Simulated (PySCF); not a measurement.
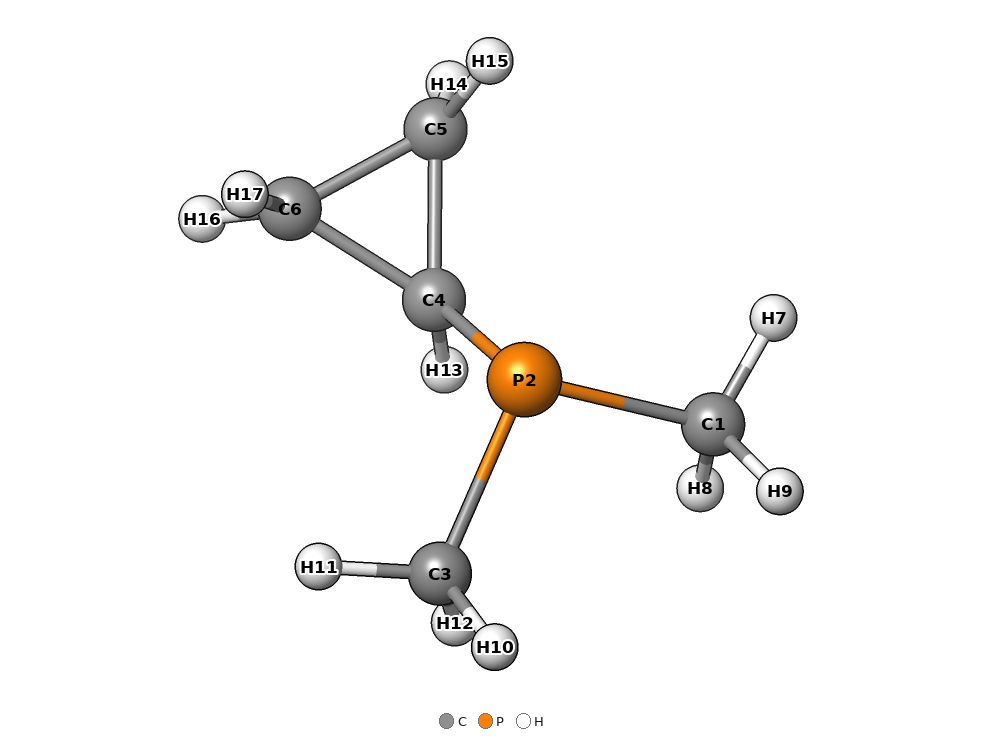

The geometry was computed by an optimisation with GFN2-xTB. No frequency run is at hand to confirm it as a minimum. Properties computed with B3LYP/pcJ-1 indirect spin-spin coupling, non-relativistic, gas phase (PySCF 2.14.0). Isotopes: 13C, 1H, 31P.

Give the spin–spin coupling constants of these pairs, with the number of bonds between them: P2/C3, P2/C6, P2/H7, P2/H17, P2/H16, P2/H14.

```json
{"pair": "P2, C3", "bonds apart": "1", "J (Hz)": "−22.8"}
{"pair": "P2, C6", "bonds apart": "2", "J (Hz)": "14.9"}
{"pair": "P2, H7", "bonds apart": "2", "J (Hz)": "11.4"}
{"pair": "P2, H17", "bonds apart": "3", "J (Hz)": "15.1"}
{"pair": "P2, H16", "bonds apart": "3", "J (Hz)": "7.8"}
{"pair": "P2, H14", "bonds apart": "3", "J (Hz)": "7.8"}
```

The geometry is semi-empirical. Around P such bond lengths and angles can be off by a tenth of an ångström or more and by several degrees, and values that hang on the shape move with them.

Cost: the B3LYP/pcJ-1 indirect spin-spin coupling run behind this (17 atoms in its input) took 2.3 min of wall time on one thread (processor not recorded).
